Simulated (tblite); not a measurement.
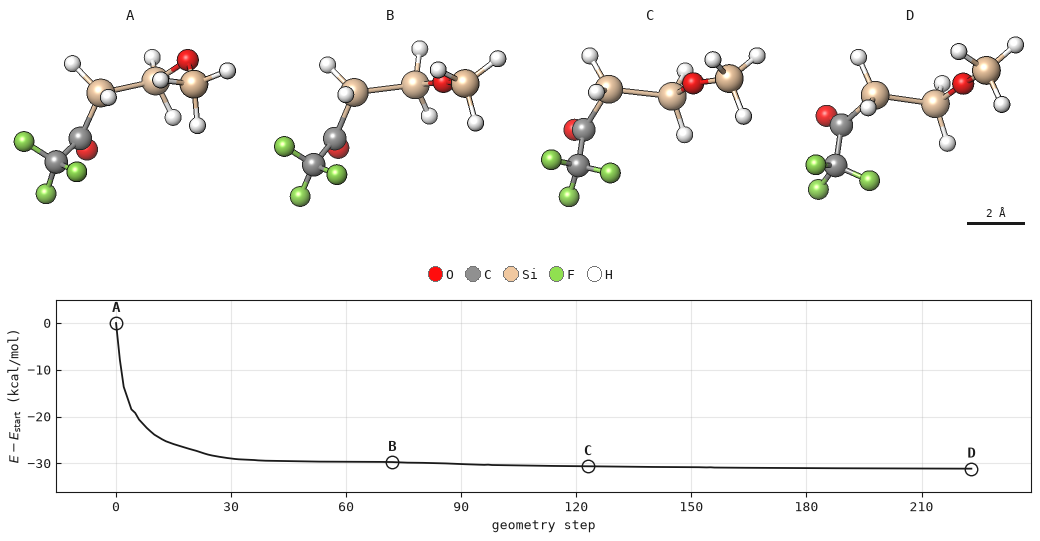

Frames of a relaxation of C2H7F3O2Si3, marked on the history of the run. A ball-and-stick model, seen from a free direction.

Level of theory: tblite, GFN2-xTB geometry optimisation, gas phase. 

Describe the path.

An O atom moves most after the best rigid fit: 1.86 Å. By element the largest moves are O 1.86 Å, H 1.57 Å, F 1.49 Å, Si 0.87 Å, C 0.84 Å. Near-neighbour distances that change, for instance: Si–Si 2.857 → 3.219 Å, Si–Si 2.208 → 2.320 Å, O–Si 1.713 → 1.616 Å, C–F 1.397 → 1.332 Å. Bond angles that change, for instance: Si–O–Si 113.0° → 166.2°, Si–Si–H 106.5° → 117.5°, C–C–F 106.0° → 115.6°. Among other motions, groups turn about C–Si by about 60°, Si–Si by about 20°. After 223 geometry steps the energy has fallen by 31.1 kcal/mol. From step 0 to 72: an H atom moves most (0.96 Å), energy −29.7 kcal/mol. From step 72 to 123: an H atom moves most (1.10 Å), energy −0.90 kcal/mol. From step 123 to 223: an H atom moves most (0.73 Å), energy −0.51 kcal/mol.

```
step  E − E(0), kcal/mol
   0                0.00
   1               -7.86
   2              -13.64
   3              -16.04
   4              -18.46
   5              -19.23
   6              -20.65
   7              -21.54
   8              -22.42
   9              -23.17
  10              -23.88
  21              -27.35
  32              -29.14
  44              -29.54
  55              -29.64
  66              -29.69
  77              -29.87
  88              -30.12
 100              -30.39
 111              -30.53
 122              -30.63
 133              -30.74
 145              -30.80
 156              -30.91
 167              -30.97
 178              -31.02
 189              -31.06
 201              -31.09
 212              -31.13
 223              -31.15
```

The GFN2-xTB geometry optimisation behind this (17 atoms in its input) took 9.2 s on one thread of Intel Xeon at 2.5 GHz, with a peak memory of 0.18 GiB. The host was shared, so the time is rough.
